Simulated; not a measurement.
# Simulated STM of Cu(100)-(2x1)-P, top site, part 2 of 3

Wanted: filled- and empty-state images of Cu(100)-(2x1)-P, top site.

Plane-wave DFT, PBE-D3(BJ), built-in PAW (the session's first sound run).

So far, work function, upper face (eV): step 2 (relaxing the slab) 5.08.

### Step 3. Images and spectra

This step: plane-wave DFT, PBE-D3(BJ), built-in PAW; Tersoff-Hamann images.

In the Tersoff-Hamann model the current follows the density of the states between the Fermi level and the bias, at the tip's place. That density is a faint tail, so the mesh is dense, empty bands are added and converged tightly, and narrow windows give the spectrum.

File input.yaml:

```yaml
crystal:
  lattice:
    - [5.1053109602, 0.0, 0.0]
    - [0.0, 2.5526554801, 0.0]
    - [0.0, 0.0, 24.8523313275]
  atoms:
    - { symbol: Cu, position: [0.25, 0.5, 0.3420202269] }
    - { symbol: Cu, position: [0.75, 0.5, 0.3420202269] }
    - { symbol: Cu, position: [0.0, 0.0, 0.414649228] }
    - { symbol: Cu, position: [0.5, 0.0, 0.414649228] }
    - { symbol: Cu, position: [0.2565132004, 0.5, 0.4861073795] }
    - { symbol: Cu, position: [0.7434867996, 0.5, 0.4861073795] }
    - { symbol: Cu, position: [0.0, 0.0, 0.5541114648] }
    - { symbol: Cu, position: [0.5, 0.0, 0.5622102158] }
    - { symbol: P, position: [0.0, 0.0, 0.6411683925] }
kpoints:
  mp_grid: { grid: [12, 24, 1] }
hamiltonian:
  xc: pbe
  dispersion: d3bj
scf:
  occupations: { method: fermi_dirac, width: 0.05 }
  convergence: { dr2_threshold: 1.0e-09 }
  n_extra_bands: 20
efield:
  axis: 3
  dipole_correction: true
  ramp_position: 0.97
  ramp_width: 0.06
output:
  band_densities:
    - { e_range: [-0.3, 0] }
    - { e_range: [-1.0, 0] }
    - { e_range: [-2.0, 0] }
    - { e_range: [0, 0.3] }
    - { e_range: [0, 1.0] }
    - { e_range: [0, 2.0] }
    - { e_range: [-2.0, -1.8] }
    - { e_range: [-1.8, -1.6] }
    - { e_range: [-1.6, -1.4] }
    - { e_range: [-1.4, -1.2] }
    - { e_range: [-1.2, -1.0] }
    - { e_range: [-1.0, -0.8] }
    - { e_range: [-0.8, -0.6] }
    - { e_range: [-0.6, -0.4] }
    - { e_range: [-0.4, -0.2] }
    - { e_range: [-0.2, 0.0] }
    - { e_range: [0.0, 0.2] }
    - { e_range: [0.2, 0.4] }
    - { e_range: [0.4, 0.6] }
    - { e_range: [0.6, 0.8] }
    - { e_range: [0.8, 1.0] }
    - { e_range: [1.0, 1.2] }
    - { e_range: [1.2, 1.4] }
    - { e_range: [1.4, 1.6] }
    - { e_range: [1.6, 1.8] }
    - { e_range: [1.8, 2.0] }
  band_residual_tolerance: 0.0001
  dos: { projected: true, e_range: [-5, 4] }
  write_potential: true
  write_density: true
  volumetric_format: npy
```

Run with:

```bash
$ dft run input.yaml --threads 4 --pin off --max-ram 6144MiB --backend cpu --events-out ev --progress --plain --runs-dir out
```

Numbers of over 12 decimals in the logs are rounded to 6 here.

The program printed:

```text
[...]
Crystal: 9 atoms, lattice volume = 323.878 Å³
Basis set: ecut = 420 eV, 6363 PW (Γ)
Bands: 99, of which v1, the nominal top of the filled ones, is band 79 counted from 1 (78 counted from 0)
Symmetry: 4 space group operations
[...]
k-points: 91 of 288
[...]
SCF iter   1: F=—  HF=-53757.922883 eV  |F-HF|=—  |Δ(HF+E_count)|=         —  Δρ=3.18e-3  dr2=4.31e-1  ethr=1.77e-3  p=-0.058 e·Å  D=-3.24e-2 V/Å  ΔV_dip=0.81 eV  dr2_dipole=1.96e-1  V_vac-E_F(+/−)=5.20/4.39 eV  ⟨swp⟩=8.2  Hψ=40879  notcnv=0  defer=774
[...]
SCF iter  12: F=-53757.922122 eV  HF=-53757.922122 eV  |F-HF|=2.68e-9  |Δ(HF+E_count)|=   6.59e-9  Δρ=4.70e-7  dr2=5.66e-10  ethr=1.00e-12  p=-0.044 e·Å  D=-2.46e-2 V/Å  ΔV_dip=0.61 eV  dr2_dipole=5.84e-12  V_vac-E_F(+/−)=5.12/4.51 eV  ⟨swp⟩=18.1  Hψ=52147  notcnv=0
SCF 1 converged in 12 iterations: F = -53757.922122 eV  dr2 = 5.66e-10
[...]
SCF converged after 12 iterations
Free energy (F): -53757.922122 eV
[...]
Internal energy: -53757.896289 eV  (E = F + TS)
E sigma→0 (E₀):  -53757.909205 eV
Entropy (-TS):   -0.025833 eV (-2.870 meV/atom)
Fermi energy:    2.205074 eV
Dipole field:    D = -0.024573 V/Å  (p = -0.043983 e·Å, saw-weighted, corrected)
Work function:   Φ+ = 5.1238 eV   Φ− = 4.5131 eV
[...]
--- Band table (eV; the first three rows and the last of 91) ---
  k-point 0: bands = [... 75 lower, 0.7502, 0.7596, 0.8195, 1.7038, 1.8801, 2.1568, 2.5739, 2.8722, ... 16 higher]
  k-point 1: bands = [... 75 lower, 0.7530, 0.7803, 0.9354, 1.7713, 1.9279, 2.2221, 2.6426, 2.9231, ... 16 higher]
  k-point 2: bands = [... 75 lower, 0.7470, 0.8397, 1.1536, 1.9203, 2.0589, 2.4248, 2.8302, 3.0745, ... 16 higher]
  k-point 90: bands = [... 75 lower, 2.5735, 2.8558, 2.8831, 3.0863, 3.2046, 3.9953, 4.0410, 4.2282, ... 16 higher]
--- Band densities, each state counted as filled ---
  window                                       electrons  max residual (eV)  cut levels
  e_range: [-0.3, 0]                            1.041667             4.5e-6           0
  e_range: [-1, 0]                              3.395833             4.5e-6           0
  e_range: [-2, 0]                             25.673611             4.5e-6           0
  e_range: [0, 0.3]                             1.013889             2.3e-5           0
  e_range: [0, 1]                               3.555556             3.2e-5           0
  e_range: [0, 2]                               6.347222             3.2e-5           0
  e_range: [-2, -1.8]                           7.319444             2.8e-6           0
  e_range: [-1.8, -1.6]                         7.513889             2.7e-6           0
  e_range: [-1.6, -1.4]                         5.180556             2.5e-6           0
  e_range: [-1.4, -1.2]                         1.187500             2.2e-6           0
  e_range: [-1.2, -1]                           1.076389             2.4e-6           0
  e_range: [-1, -0.8]                           0.611111             2.9e-6           0
  e_range: [-0.8, -0.6]                         0.722222             2.9e-6           0
  e_range: [-0.6, -0.4]                         0.770833             2.8e-6           0
  e_range: [-0.4, -0.2]                         0.611111             2.8e-6           0
  e_range: [-0.2, 0]                            0.680556             4.5e-6           0
  e_range: [0, 0.2]                             0.666667             1.1e-5           0
  e_range: [0.2, 0.4]                           0.659722             2.4e-5           0
  e_range: [0.4, 0.6]                           0.756944             2.8e-5           0
  e_range: [0.6, 0.8]                           0.645833             3.2e-5           0
  e_range: [0.8, 1]                             0.826389             2.5e-5           0
  e_range: [1, 1.2]                             0.597222             9.0e-6           0
  e_range: [1.2, 1.4]                           0.527778             2.0e-5           0
  e_range: [1.4, 1.6]                           0.479167             8.0e-6           0
  e_range: [1.6, 1.8]                           0.618056             5.9e-6           0
  e_range: [1.8, 2]                             0.569444             7.7e-6           0
```

Elapsed: 1.9 min, on 4 threads of Intel Xeon Platinum 8259CL at 2.50GHz (Skylake/Cascade Lake), shared host; peak memory 3.1 GiB; 7.2 min of CPU time.

In the SCF lines HF is the Harris–Foulkes energy and dr2 the Hartree energy of the density residual, in eV; the loop may stop once dr2 is under the threshold and the program's other checks hold. Hψ counts applications of the Hamiltonian.

This step gave:

- energy at zero smearing: -53757.9092 eV
- work function, upper face: 5.124 eV
- work function, lower face: 4.513 eV
- dipole along the normal: -0.04398 e·Å
- decay constant at -0.3 V: 1.378 Å⁻¹
- decay constant at -1 V: 1.366 Å⁻¹
- decay constant at -2 V: 1.379 Å⁻¹
- decay constant at +0.3 V: 1.329 Å⁻¹
- decay constant at +1 V: 1.233 Å⁻¹
- decay constant at +2 V: 1.142 Å⁻¹
- step between the vacuum levels: 0.6107 eV

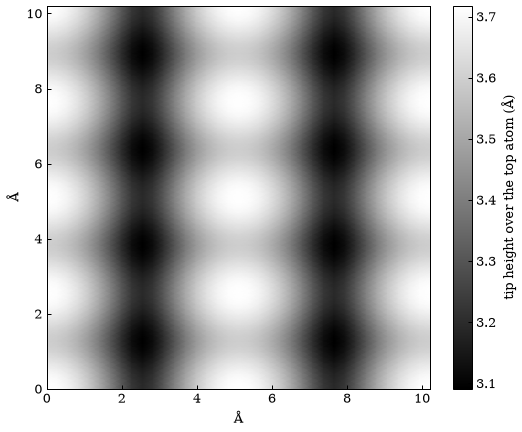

Tip height over the top atom over a1 and a2. Constant current at the density 3.370e-05 e/Å^3, sample bias +1 V. The cell is repeated, with its origin at the lower left corner.

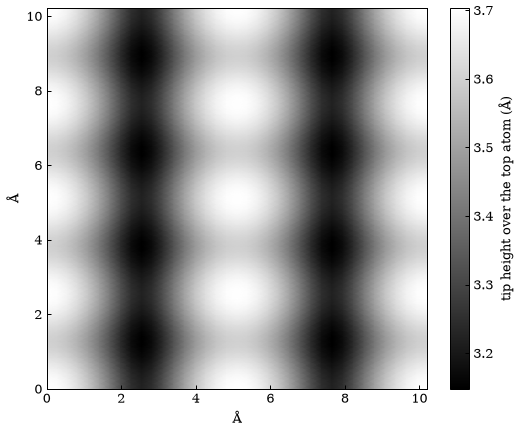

Tip height over the top atom over a1 and a2. Constant current at the density 7.557e-05 e/Å^3, sample bias +2 V. The cell is repeated, with its origin at the lower left corner.

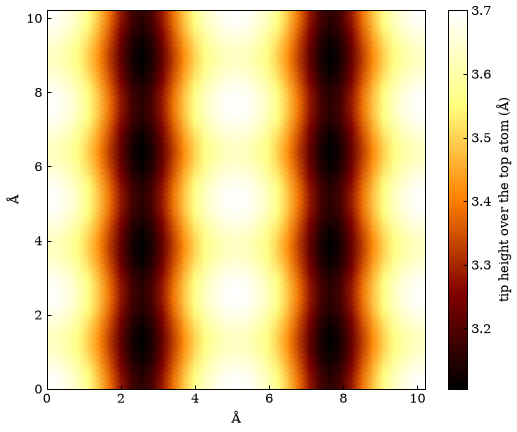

Tip height over the top atom over a1 and a2. Constant current at the density 1.852e-05 e/Å^3, sample bias -1 V. The cell is repeated, with its origin at the lower left corner.

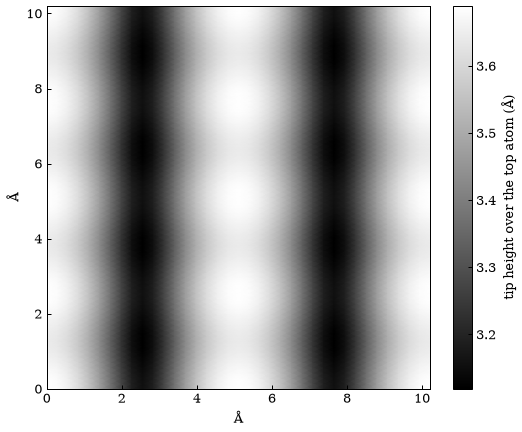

Tip height over the top atom over a1 and a2. Constant current at the density 3.177e-05 e/Å^3, sample bias -2 V. The cell is repeated, with its origin at the lower left corner.

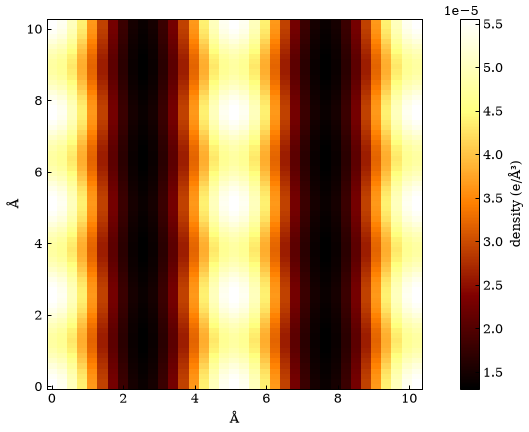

Density over a1 and a2. Constant height 3.5 Å over the top atom, sample bias -2 V. The cell is repeated, with its origin at the lower left corner.

Table of local density of states 4 A over the top atom by energy, zero at the Fermi level; values in e/(Å³ eV):

```
energy (eV)  mean over the cell  over P (atom 9)  over Cu (atom 7)
      -1.90              1.5e-6           2.5e-6            2.5e-6
      -1.70              1.6e-6           2.8e-6            2.8e-6
      -1.50              3.0e-6           4.6e-6            4.6e-6
      -1.30              5.2e-6           7.7e-6            7.7e-6
      -1.10              5.1e-6           7.8e-6            7.8e-6
      -0.90              3.6e-6           5.6e-6            5.6e-6
      -0.70              5.4e-6           8.8e-6            8.8e-6
      -0.50              5.9e-6           9.2e-6            9.2e-6
      -0.30              4.4e-6           7.2e-6            7.2e-6
      -0.10              4.3e-6           7.9e-6            7.9e-6
       0.10              7.6e-6           1.4e-5            1.4e-5
       0.30              6.7e-6           1.1e-5            1.1e-5
       0.50              1.2e-5           2.0e-5            2.0e-5
       0.70              7.9e-6           1.2e-5            1.2e-5
       0.90              1.5e-5           2.3e-5            2.3e-5
       1.10              1.3e-5           2.0e-5            2.0e-5
       1.30              1.2e-5           1.7e-5            1.7e-5
       1.50              1.0e-5           1.5e-5            1.5e-5
       1.70              2.0e-5           2.7e-5            2.7e-5
       1.90              1.6e-5           2.3e-5            2.3e-5
```

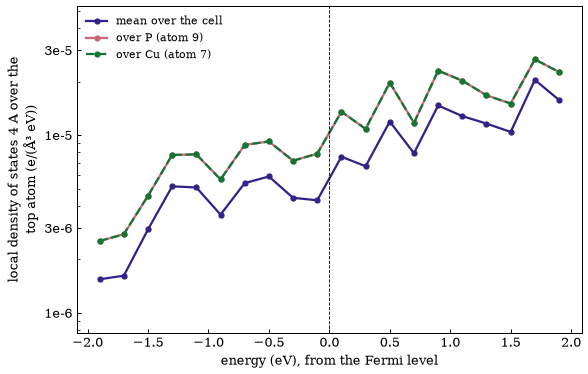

Local density of states 4 A over the top atom against energy.

States from 0 to 2 eV. Table of planar mean of the window's density by height over the top atom:

```
height over the top atom (Å)  planar mean of the window's density (e/Å³)
                        1.50                                     0.00874
                        1.75                                     0.00476
                        2.00                                     0.00259
                        2.25                                     0.00142
                        2.50                                      7.8e-4
                        2.75                                      4.3e-4
                        3.00                                      2.4e-4
                        3.25                                      1.3e-4
                        3.50                                      7.6e-5
                        3.75                                      4.3e-5
                        4.00                                      2.4e-5
                        4.25                                      1.4e-5
                        4.50                                      7.7e-6
                        4.75                                      4.4e-6
                        5.00                                      2.5e-6
                        5.25                                      1.4e-6
                        5.50                                      8.2e-7
                        5.75                                      4.7e-7
                        6.00                                      2.7e-7
                        6.25                                      1.6e-7
                        6.50                                      9.1e-8
                        6.75                                      5.2e-8
                        7.00                                      3.0e-8
```

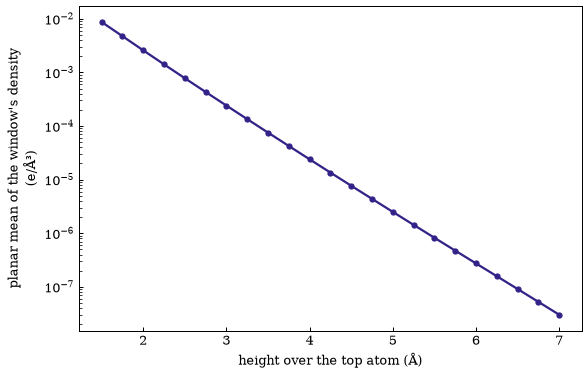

Planar mean of the window's density against height over the top atom.

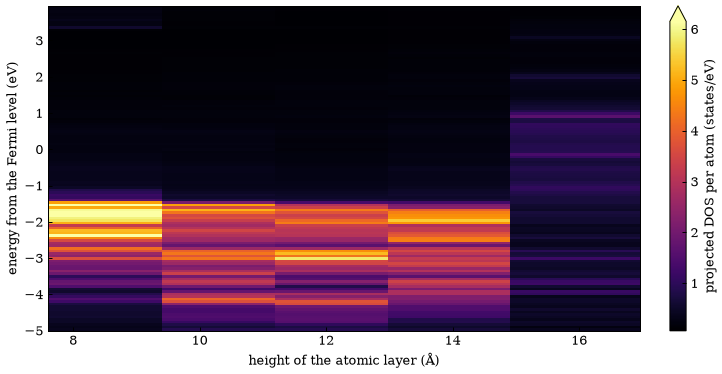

Projected DOS per atom over height of the atomic layer and energy from the Fermi level. Layers: Cu2 Cu2 Cu2 Cu2 P from below.

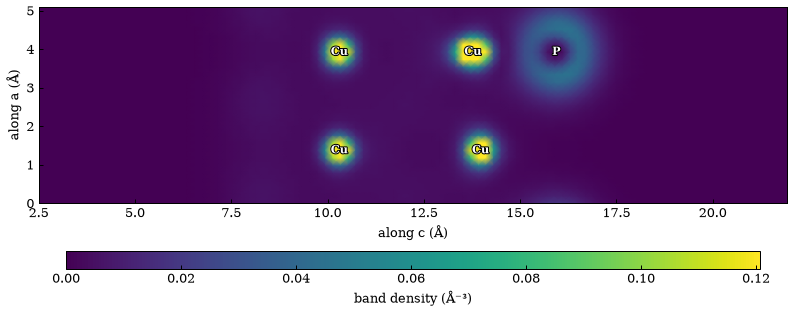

Band density in the ca plane at fractional y = 0.000, with atoms of Cu and P within 0.2 Å of it. The map starts off the cell's origin, so that atoms lie inside it. The far vacuum is left out of the map.

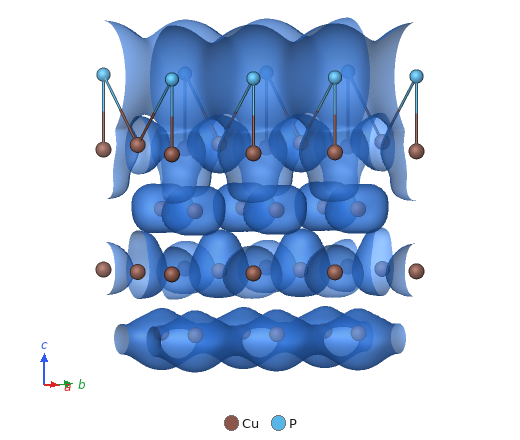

Surface of band density = 0.0049 Å⁻³, which holds about 70 % of the integral of its size. 1×3×1 cells are drawn.

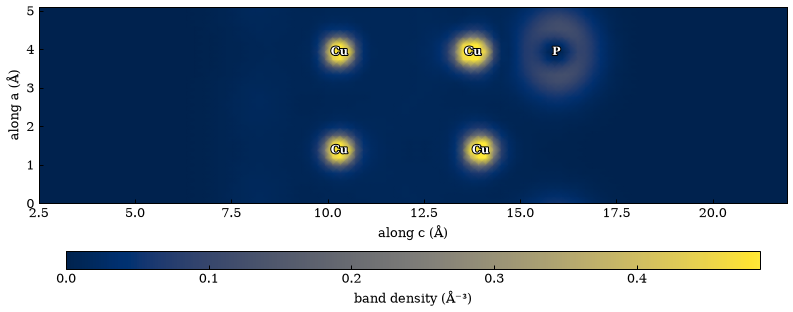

Band density in the ca plane at fractional y = 0.000, with atoms of Cu and P within 0.2 Å of it. The map starts off the cell's origin, so that atoms lie inside it. The far vacuum is left out of the map.

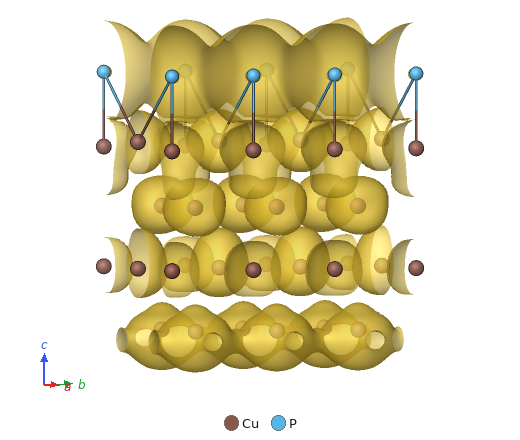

Surface of band density = 0.016 Å⁻³, which holds about 70 % of the integral of its size. 1×3×1 cells are drawn.

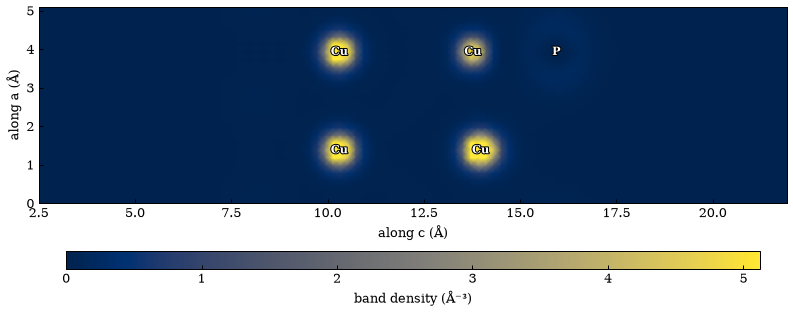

Band density in the ca plane at fractional y = 0.000, with atoms of Cu and P within 0.2 Å of it. The map starts off the cell's origin, so that atoms lie inside it. The far vacuum is left out of the map.

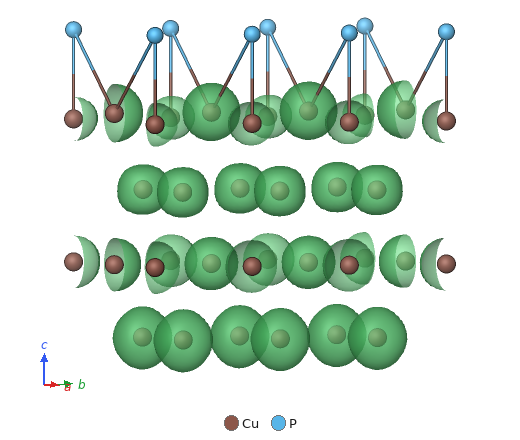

Surface of band density = 0.44 Å⁻³, which holds about 70 % of the integral of its size. 1×3×1 cells are drawn.

By hand: a state at energy E under a flat barrier decays with κ = 0.512 √(barrier in eV) Å⁻¹. For the window at +0.3 V the mean barrier is 5.12 − (+0.15) = 4.97 eV, so κ = 1.14 Å⁻¹ for states at the zone centre; the fit gives 1.33 Å⁻¹. It is larger, as for states with momentum along the surface, which decay faster.

Over the biases and setpoints the corrugation runs from 0.56 to 0.75 Å.

### Step 4. Another functional: hamiltonian.xc = "lda"

This step: plane-wave DFT, LDA, built-in PAW; Tersoff-Hamann images, but for the change named below.

The geometry is kept and the functional is LDA; other changes against the main runs: but for the change named below files and no dispersion term, which doesn't act on the electrons.

input.yaml, the sections that differ from step 3:

```yaml
hamiltonian:
  xc: lda
output:
  band_densities: [{ e_range: [-1.0, 0] }, { e_range: [0, 1.0] }]
  write_potential: true
  write_density: true
  volumetric_format: npy
# crystal, kpoints, scf, efield: as in step 3
```

The program printed:

```text
[...]
Crystal: 9 atoms, lattice volume = 323.878 Å³
Basis set: ecut = 420 eV, 6363 PW (Γ)
Bands: 99, of which v1, the nominal top of the filled ones, is band 79 counted from 1 (78 counted from 0)
Symmetry: 4 space group operations
[...]
k-points: 91 of 288
[...]
SCF iter   1: F=—  HF=-53167.875733 eV  |F-HF|=—  |Δ(HF+E_count)|=         —  Δρ=1.07e-2  dr2=1.51e0  ethr=1.77e-3  p=-0.058 e·Å  D=-3.24e-2 V/Å  ΔV_dip=0.81 eV  dr2_dipole=6.41e-1  V_vac-E_F(+/−)=5.50/4.69 eV  ⟨swp⟩=8.5  Hψ=42175  notcnv=0  defer=737
[...]
SCF iter  13: F=-53167.782109 eV  HF=-53167.782109 eV  |F-HF|=5.19e-9  |Δ(HF+E_count)|=   1.99e-8  Δρ=6.47e-7  dr2=9.21e-10  ethr=1.00e-12  p=-0.031 e·Å  D=-1.75e-2 V/Å  ΔV_dip=0.44 eV  dr2_dipole=6.25e-12  V_vac-E_F(+/−)=5.31/4.87 eV  ⟨swp⟩=14.9  Hψ=41387  notcnv=0
SCF 1 converged in 13 iterations: F = -53167.782109 eV  dr2 = 9.21e-10
[...]
SCF converged after 13 iterations
Free energy (F): -53167.782109 eV
[...]
Internal energy: -53167.756316 eV  (E = F + TS)
E sigma→0 (E₀):  -53167.769213 eV
Entropy (-TS):   -0.025793 eV (-2.866 meV/atom)
Fermi energy:    1.887518 eV
Dipole field:    D = -0.017523 V/Å  (p = -0.031365 e·Å, saw-weighted, corrected)
Work function:   Φ+ = 5.3091 eV   Φ− = 4.8736 eV
[...]
--- Band table (eV; the first three rows and the last of 91) ---
  k-point 0: bands = [... 75 lower, 0.4281, 0.4286, 0.5015, 1.3866, 1.5613, 1.8493, 2.2446, 2.5531, ... 16 higher]
  k-point 1: bands = [... 75 lower, 0.4223, 0.4588, 0.6145, 1.4524, 1.6088, 1.9156, 2.3114, 2.6040, ... 16 higher]
  k-point 2: bands = [... 75 lower, 0.4145, 0.5226, 0.8315, 1.5981, 1.7394, 2.1193, 2.4948, 2.7550, ... 16 higher]
  k-point 90: bands = [... 75 lower, 2.2461, 2.5293, 2.5565, 2.7713, 2.8966, 3.6716, 3.7169, 3.9213, ... 16 higher]
--- Band densities, each state counted as filled ---
  window                                       electrons  max residual (eV)  cut levels
  e_range: [-1, 0]                              3.395833             2.6e-6           0
  e_range: [0, 1]                               3.548611             5.0e-4           0
```

It took 1.8 min on 4 threads; peak memory 3 GiB; 6.9 min of CPU time.

Numbers from this step:

```
energy at zero smearing        : -53167.7692 eV
work function, upper face      : 5.309 eV
work function, lower face      : 4.874 eV
dipole along the normal        : -0.03136 e·Å
decay constant at -1 V         : 1.390 Å⁻¹
decay constant at +1 V         : 1.260 Å⁻¹
step between the vacuum levels : 0.4355 eV
```

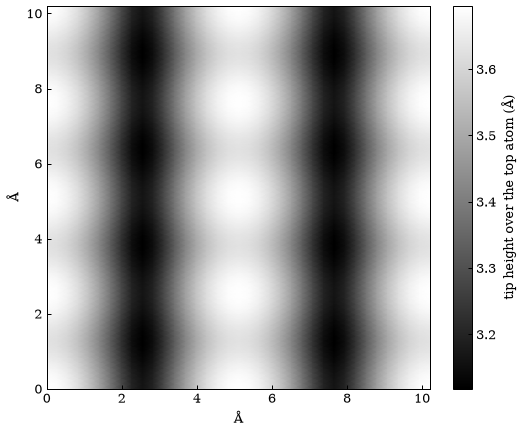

Tip height over the top atom over a1 and a2. Constant current at the density 1.775e-05 e/Å^3, sample bias -1 V. The cell is repeated, with its origin at the lower left corner.

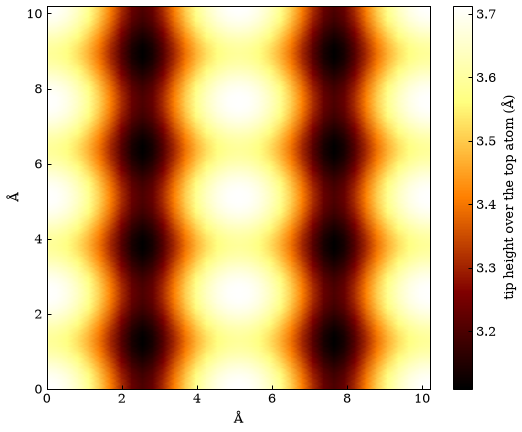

Tip height over the top atom over a1 and a2. Constant current at the density 3.206e-05 e/Å^3, sample bias +1 V. The cell is repeated, with its origin at the lower left corner.

The work function comes to 5.31 eV, +0.19 eV from the first level.

(Part 2 of 3 ends here.)

[Logs are printed without paths, hosts, clocks, repeated set-up lines and the standing remarks that a program may print on its own settings, such as how far it seeks lower states.]

[Hosts, paths, dates, database ids (printed as entryN), source tags and the programs' standing remarks are cut or masked in the printed files.]
